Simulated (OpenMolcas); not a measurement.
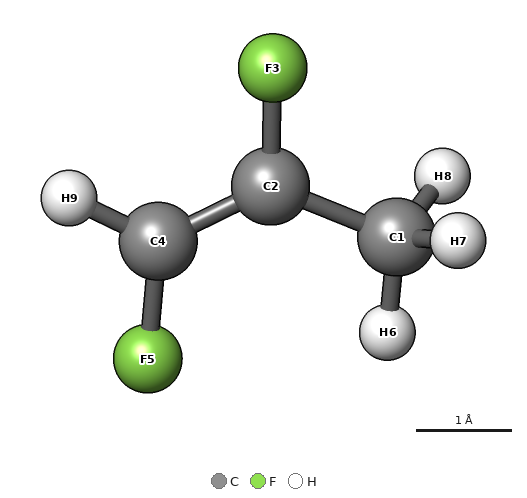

Fig. 1: The input geometry (ball-and-stick view, seen at a tilt; atoms are numbered from 1 in the order of the input).

## Excited-state calculation, with input and output: C3H4F2 (part 1 of 3)

- system: C3H4F2
- method: CASPT2/ANO-RCC-VDZP, DKH2 (OpenMolcas 26.06)

The geometry comes from this level: PBE0-D4/def2-TZVP.

The program's output
```
--- Start Module: gateway ---

                                              &GATEWAY

                       available to each process: 1.9 GB of memory, 1 thread

++    Symmetry information:
      ---------------------

                    Character Table for C1

                             E
                    a        1  x, y, xy, Rz, z, xz, Ry, yz, Rx, I
--

++    Basis set information:
      ----------------------

      Basis set label: C.ANO-RCC...3S2P1D.

      Electronic valence basis set:
      ------------------
      Associated Effective Charge   6.000000 au
      Associated Actual Charge      6.000000 au
      Nuclear Model: Point charge

      Shell  nPrim  nBasis  Cartesian Spherical Contaminant
         s      14       3        X
         p       9       2        X
         d       4       1                 X

      Basis set label: F.ANO-RCC...3S2P1D.

      Electronic valence basis set:
      ------------------
      Associated Effective Charge   9.000000 au
      Associated Actual Charge      9.000000 au
      Nuclear Model: Point charge

      Shell  nPrim  nBasis  Cartesian Spherical Contaminant
         s      14       3        X
         p       9       2        X
         d       4       1                 X

      Basis set label: C.ANO-RCC...3S2P1D.

      Electronic valence basis set:
      ------------------
      Associated Effective Charge   6.000000 au
      Associated Actual Charge      6.000000 au
      Nuclear Model: Point charge

      Shell  nPrim  nBasis  Cartesian Spherical Contaminant
         s      14       3        X
         p       9       2        X
         d       4       1                 X

      Basis set label: F.ANO-RCC...3S2P1D.

      Electronic valence basis set:
      ------------------
      Associated Effective Charge   9.000000 au
      Associated Actual Charge      9.000000 au
      Nuclear Model: Point charge

      Shell  nPrim  nBasis  Cartesian Spherical Contaminant
         s      14       3        X
         p       9       2        X
         d       4       1                 X

      Basis set label: H.ANO-RCC...2S1P.

      Electronic valence basis set:
      ------------------
      Associated Effective Charge   1.000000 au
      Associated Actual Charge      1.000000 au
      Nuclear Model: Point charge

      Shell  nPrim  nBasis  Cartesian Spherical Contaminant
         s       8       2        X
         p       4       1        X
--

++    Molecular structure info:
      -------------------------

                    ************************************************
                    **** Cartesian Coordinates / bohr, angstrom ****
                    ************************************************

     Center  Label                x              y              z                     x              y              z
        1      C1              -0.157981      -1.711336      -1.336225             -0.083600      -0.905600      -0.707100
        2      C2               0.876077       0.366229       0.209571              0.463600       0.193800       0.110900
        3      F3               3.408877       0.579390       0.126990              1.803900       0.306600       0.067200
        4      C4              -0.360560       2.006511       1.634046             -0.190800       1.061800       0.864700
        5      F5              -2.883533       1.924119       1.819428             -1.525900       1.018200       0.962800
        6      H6              -2.208901      -1.765193      -1.177866             -1.168900      -0.934100      -0.623300
        7      H7               0.612838      -3.523772      -0.712049              0.324300      -1.864700      -0.376800
        8      H8               0.357158      -1.455278      -3.320816              0.189000      -0.770100      -1.757300
        9      H9               0.523265       3.492025       2.724796              0.276900       1.847900       1.441900

                    ***************************************
                    *    InterNuclear Distances / bohr    *
                    ***************************************

               1 C1            2 C2            3 F3            4 C4            5 F5            6 H6
    1 C1       0.000000
    2 C2       2.788375        0.000000
    3 F3       4.484518        2.543095        0.000000
    4 C4       4.762976        2.499785        4.303086        0.000000
    5 F5       5.532027        4.376452        6.653350        2.531116        0.000000
    6 H6       2.057729        3.998128        6.225684        5.054599        4.801034        0.000000
    7 H7       2.066079        4.006343        5.035649        6.085696        6.950720        3.357350
    8 H8       2.066285        4.006344        5.033907        6.086851        6.953022        3.357520
    9 H9       6.635583        4.027584        4.853740        2.043926        3.858017        7.094635

               7 H7            8 H8            9 H9
    7 H7       0.000000
    8 H8       3.339117        0.000000
    9 H9       7.812896        7.813630        0.000000

                    *******************************************
                    *    InterNuclear Distances / angstrom    *
                    *******************************************

               1 C1            2 C2            3 F3            4 C4            5 F5            6 H6
    1 C1       0.000000
    2 C2       1.475545        0.000000
    3 F3       2.373105        1.345748        0.000000
    4 C4       2.520458        1.322829        2.277095        0.000000
    5 F5       2.927422        2.315919        3.520801        1.339409        0.000000
    6 H6       1.088903        2.115718        3.294490        2.674779        2.540598        0.000000
    7 H7       1.093322        2.120066        2.664751        3.220412        3.678163        1.776633
    8 H8       1.093431        2.120066        2.663829        3.221023        3.679381        1.776723
    9 H9       3.511399        2.131306        2.568489        1.081599        2.041575        3.754319

               7 H7            8 H8            9 H9
    7 H7       0.000000
    8 H8       1.766985        0.000000
    9 H9       4.134406        4.134795        0.000000

                    **************************************
                    *    Valence Bond Angles / degree    *
                    **************************************
                          Atom centers                 Phi
                      2 C2       1 C1       6 H6       110.27
                      2 C2       1 C1       7 H7       110.35
                      2 C2       1 C1       8 H8       110.34
                      6 H6       1 C1       7 H7       109.00
                      6 H6       1 C1       8 H8       109.00
                      7 H7       1 C1       8 H8       107.81
                      1 C1       2 C2       3 F3       114.44
                      1 C1       2 C2       4 C4       128.41
                      3 F3       2 C2       4 C4       117.14
                      2 C2       4 C4       5 F5       120.90
                      2 C2       4 C4       9 H9       124.55
                      5 F5       4 C4       9 H9       114.56

           ***************************************************************
           *              Valence Dihedral Angles / degree               *
           ***************************************************************
                    Atom centers                       Phi1     Phi2     Theta
           3 F3       2 C2       1 C1       6 H6        114.44   110.27  -179.94
           3 F3       2 C2       1 C1       7 H7        114.44   110.35    59.58
           3 F3       2 C2       1 C1       8 H8        114.44   110.34   -59.46
           4 C4       2 C2       1 C1       6 H6        128.41   110.27     0.06
           4 C4       2 C2       1 C1       7 H7        128.41   110.35  -120.42
           4 C4       2 C2       1 C1       8 H8        128.41   110.34   120.54
           1 C1       2 C2       4 C4       5 F5        128.41   120.90     0.00
           1 C1       2 C2       4 C4       9 H9        128.41   124.55  -180.00
           3 F3       2 C2       4 C4       5 F5        117.14   120.90  -180.00
           3 F3       2 C2       4 C4       9 H9        117.14   124.55     0.00
--

            Nuclear Potential Energy            172.97517892 au

--- Stop Module: gateway /rc=_RC_ALL_IS_WELL_ ---

--- Start Module: seward ---

                                              &SEWARD

                       available to each process: 1.9 GB of memory, 1 thread

               SEWARD will generate:
                  Multipole Moment integrals up to order  2
                  Kinetic Energy integrals
                  Nuclear Attraction integrals (point charge)
                  One-Electron Hamiltonian integrals
                  Velocity integrals
                  Relativistic Douglas-Kroll-Hess integrals:
                    - Parametrization         : EXP
                    - DKH order of Hamiltonian: 2
                    - DKH order of Properties : 0
                         - multipole moment operators
                         - electric potential operators
                         - contact operators
                  Orbital angular momentum around (  0.1737   0.6693   0.5198 )
                  Velocity quadrupole around (  0.1737   0.6693   0.5198 )
                  Atomic mean-field integrals
                  RI decomposed two-electron repulsion integrals stored Cholesky style
                   - acCD auxiliary basis
                   - CD Threshold:   1.00E-04

                   Integrals are discarded if absolute value <: 1.00E-14
                   Integral cutoff threshold is set to       <: 1.00E-16

            Nuclear Potential Energy            172.97517892 au

      Basis set specifications :
      Symmetry species         a
      Basis functions           90

--- Stop Module: seward /rc=_RC_ALL_IS_WELL_ ---
--- Module seward spent 1 second ---

--- Start Module: rasscf ---

                                              &RASSCF

                       available to each process: 1.9 GB of memory, 1 thread

      Header of the ONEINT file:
      --------------------------

      OrdInt status: non-squared

      Cartesian coordinates in angstrom:
      -----------------------------------------------------
      No.  Label        X            Y            Z
      -----------------------------------------------------
       1   C1        -0.08360000  -0.90560000  -0.70710000
       2   C2         0.46360000   0.19380000   0.11090000
       3   F3         1.80390000   0.30660000   0.06720000
       4   C4        -0.19080000   1.06180000   0.86470000
       5   F5        -1.52590000   1.01820000   0.96280000
       6   H6        -1.16890000  -0.93410000  -0.62330000
       7   H7         0.32430000  -1.86470000  -0.37680000
       8   H8         0.18900000  -0.77010000  -1.75730000
       9   H9         0.27690000   1.84790000   1.44190000
      -----------------------------------------------------
      Nuclear repulsion energy =  172.97517892

++    Wave function specifications:
      -----------------------------

      Number of closed shell electrons          36
      Number of electrons in active shells       4
      Max number of holes in RAS1 space          0
      Max nr of electrons in RAS3 space          0
      Number of inactive orbitals               18
      Number of active orbitals                  4
      Number of secondary orbitals              68
      Spin quantum number                      0.0
      State symmetry                             1
--

++    Orbital specifications:
      -----------------------

      Symmetry species                           1
                                                 a
      Frozen orbitals                            0
      Inactive orbitals                         18
      Active orbitals                            4
      RAS1 orbitals                              0
      RAS2 orbitals                              4
      RAS3 orbitals                              0
      Secondary orbitals                        68
      Deleted orbitals                           0
      Number of basis functions                 90
--

++    CI expansion specifications:
      ----------------------------

      Number of CSFs                            20
      Number of spin combinations               21
      Number of determinants                    36
      Number of root(s) required                 3
      Root chosen for geometry opt.              3
      CI roots used                              1     2     3
      weights                                0.333 0.333 0.333
      highest root included in the CI            3
      max. size of the explicit Hamiltonian     20
--

++    Optimization specifications:
      ----------------------------

      RASSCF algorithm: LK RI/DF
      Maximum number of macro iterations       200
      Maximum number of SX iterations          100
      Threshold for RASSCF energy            1.000E-08
      Threshold for max MO rotation          1.000E-01
      Threshold for max BLB element          1.000E-04
      Level shift parameter                  5.000E-01
--

      The MO-coefficients are taken from the file:
      step2.RasOrb
      Title: RASSCF average (pseudo-natural) orbitals

      Total molecular charge    0.00

      ************************************************************************************************************************
      *                                            Wave function control section                                             *
      ************************************************************************************************************************

                                         RASSCF iterations: Energy and convergence statistics
                                         ----------------------------------------------------

          iter iter root      energy       change     param      element    value   shift minimum  type update hh:mm:ss
 Nr of preliminary CI iterations:   1
        1   1    3    0  -314.92184948    0.00E+00   1.90E-05   11  28 1  2.82E-06   0.32   0.00    SX    NO    0:00:00
        2   1    3    0  -314.92184948   -1.61E-10  -1.03E-05   14  23 1 -1.86E-06   0.32   0.00    SX    NO    0:00:00
        3   1    3    0  -314.92184948   -5.82E-11  -5.89E-06   22  27 1 -9.39E-07   0.32   0.00    SX    NO    0:00:00
        4   1    3    0  -314.92184948   -1.52E-11  -3.69E-06   22  27 1 -7.11E-07   0.32   0.00    SX    NO    0:00:00
      Convergence after  4 iterations
        5   1    3    0  -314.92184948   -2.12E-11  -3.69E-06   22  24 1  6.17E-07   0.32   0.00    SX    NO    0:00:00
```

Time and hardware: the OpenMolcas run behind this (9 atoms in its input) took 7.2 s of wall time on one thread of Intel Xeon 6975P-C (Granite Rapids). The command was `pymolcas step5.inp > step5.log`. The host was shared, so the time is rough.
